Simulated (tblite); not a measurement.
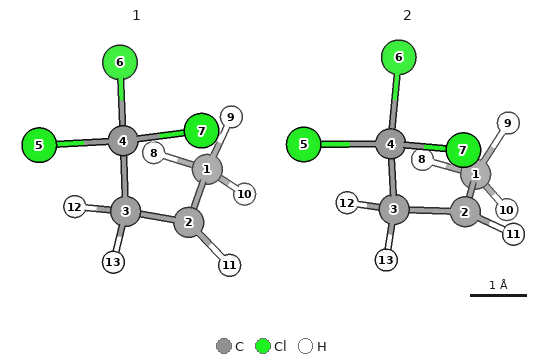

Two geometries of C$_{4}$H$_{6}$Cl$_{3}$ (multiplicity 2), drawn at one scale. One is the start of a relaxation, the other its converged end. The picture is a ball-and-stick view, seen from a free direction.

All numbers below come from GFN2-xTB geometry optimisation, gas phase (tblite). 

### Which one is relaxed?

Structure 2 is the relaxed one. The largest move after the best rigid fit is that of H11, 0.68 Å. By element the largest moves are H 0.68 Å, Cl 0.46 Å, C 0.22 Å. Some distances before and after: C1–H8 1.128 → 1.087 Å, C2–C3 1.438 → 1.475 Å, C3–C4 1.518 → 1.542 Å, C1–H10 1.110 → 1.092 Å. Bond angles that change, for instance: H12–C3–H13 103.1° → 109.2°, C2–C3–C4 117.8° → 112.3°, C4–C3–H13 111.5° → 106.2°. Groups turn about C1–C2 by about 25°, C2–C3 by about 25°. After 79 geometry steps the energy has fallen by 6.69 kcal/mol.

Cost: the GFN2-xTB geometry optimisation behind this (13 atoms in its input) needed 1.8 s on one thread of Intel Xeon at 2.5 GHz, with a peak memory of 0.18 GiB. The host was shared with other jobs.
